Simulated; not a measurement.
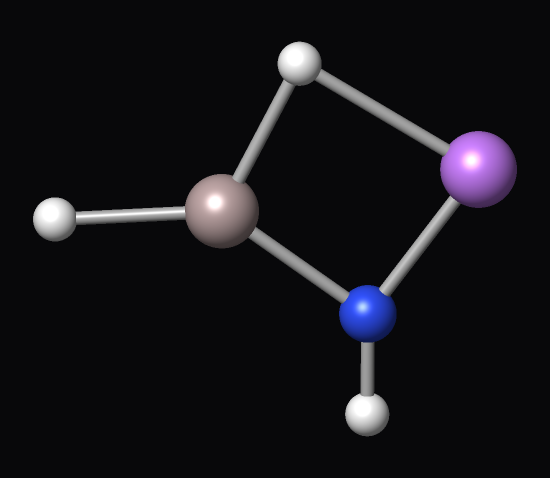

Colours: lithium purple, nitrogen blue, aluminium light grey, hydrogen white.

The geometry was computed by an optimisation with PBE0-D4/def2-TZVP. No frequency run is at hand to confirm it as a minimum.

What does the picture show?

The molecule is AlH₃LiN. The point group is Cs. All atoms lie on one plane. Coordination, clear cases only: 1 Li bent; 1 Al trigonal planar.

The parts below concern this one geometry. Atoms keep their numbers from picture to picture.

**Charges**

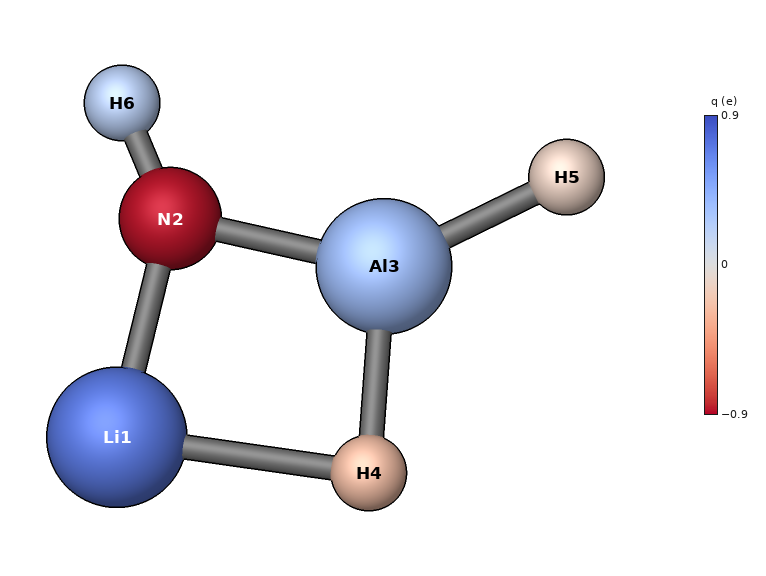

Atoms are coloured by their Mulliken charges. No frequency run is at hand to confirm it as a minimum. Properties computed with RKS PBE0-D4/def2-TZVP.

Give the Mulliken charges atom by atom.

```tsv
atom	value (e)
Li1	0.69
N2	−0.87
Al3	0.34
H4	−0.24
H5	−0.12
H6	0.20
```

**Electronic properties**

No frequency run is at hand to confirm it as a minimum. Level of theory: RKS PBE0-D4/def2-TZVPP.

**Give the HOMO energy (Kohn–Sham orbital) at this level.**

−6.13 eV.

**What is the HOMO–LUMO gap?**

5.42 eV.

**Dipole moment**

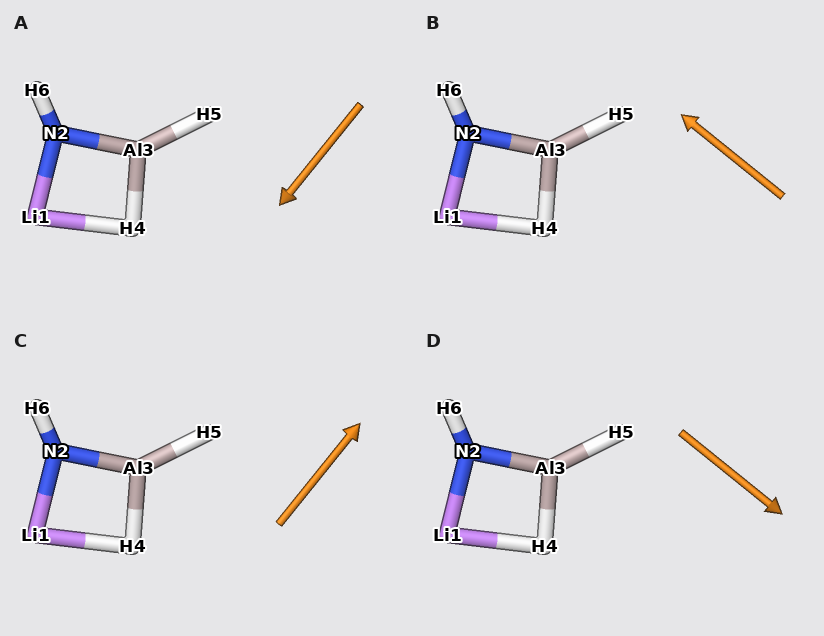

The same molecule four times, each with an arrow. No frequency run is at hand to confirm it as a minimum. Level of theory: RKS PBE0-D4/def2-TZVP.

**Which arrow points along the dipole moment, from the negative to the positive end?**

A. The dipole moment is 3.62 D; it points from the side of H5 to the side of Li1 (the outermost atoms at the two ends).

Mulliken values depend strongly on the basis set and can even reverse the polarity of a bond.

Wall time of the runs with 6 atoms in the input: PBE0-D4/def2-TZVPP, 1.2 s; PBE0-D4/def2-TZVP, 41 s. They ran on 2 threads of Arm Neoverse V2. Launch command: `dft run in.yaml --threads 2 --pin off --events-out ev --progress --plain --max-ram 4352MiB`. The times give a sense of scale, and aren't a controlled comparison. The hosts were shared with other jobs. The program was a development build.
